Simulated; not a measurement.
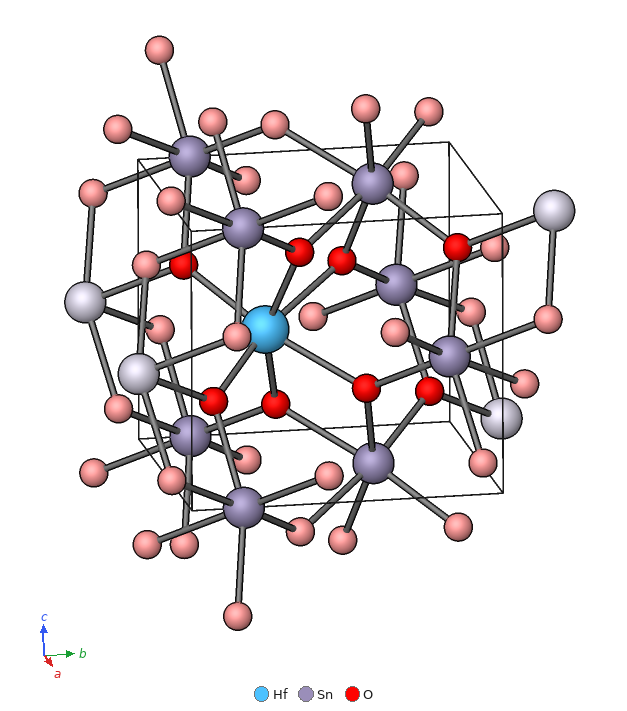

The image is a ball-and-stick drawing of a crystal, viewed slightly off an axis. The frame is the conventional unit cell; atoms at its boundary are shown with their periodic copies. Every bond is drawn to its end, so some atoms lie outside the box, in fainter colours.

HfSn₃O₈, space group P2 (No. 3), a = 4.799 Å, b = 5.730 Å, c = 5.227 Å, α = 90.00°, β = 90.76°, γ = 90.00°. Starting structure: a structure type filled with these elements by a generator (whether the compound takes this form wasn't checked). Earlier steps of the study may have refined or changed the cell and positions. A calculation with the program used it as input.

This one geometry was computed with an electronic-structure code (DFT, plane waves, PAW) at five levels of theory: PBE, PBE with spin-orbit coupling, PBE0, HSE06 and r2SCAN. It was relaxed beforehand with r2SCAN.

### Which level gives the highest pressure at this volume, and what does that say about its equilibrium volume?

Highest: PBE (7.2 GPa) and PBE with spin-orbit coupling (7.1 GPa), which points to the largest equilibrium volume. Lowest, with the smallest volume: PBE0 (-1.1 GPa) and HSE06 (-1.1 GPa). Levels within 0.5 GPa of each other can't be told apart.

### How does the band gap change with the level of theory?

PBE with spin-orbit coupling: a gap of 2.39 eV, indirect; PBE: a gap of 2.39 eV, indirect; r2SCAN: a gap of 3.03 eV, indirect; HSE06: a gap of 4.10 eV, indirect; PBE0: a gap of 4.83 eV, indirect.

### Collect the results in a table.

| level | cutoff (eV) | k-mesh of the run's cell | gap (eV) | pressure (GPa) |
| --- | --- | --- | --- | --- |
| PBE | 420 | 6×6×4 | 2.39 | 7.2 |
| PBE with spin-orbit coupling | 420 | 6×6×4 | 2.39 | 7.1 |
| PBE0 | 420 | 4×4×4 | 4.83 | -1.1 |
| HSE06 | 420 | 4×4×4 | 4.10 | -1.1 |
| r2SCAN | 500 | 6×6×4 | 3.03 | 0.0 |

Gaps are taken on the k-mesh, the band path or extra points of each run.

Timing: 5 timed runs behind this (inputs of 12 atoms) needed 7.4 s to 1.9 min of wall time each (median 18 s), on one NVIDIA H100 GPU, with 2 threads of AMD EPYC 7R13 (Zen 3). Of these: r2SCAN single point, 7.4 s; PBE band structure, 8.6 s; PBE0 single point, 1.7 min; HSE06 single point, 1.9 min. This isn't a like-for-like benchmark. The hosts were shared with other jobs. The program was a development build.
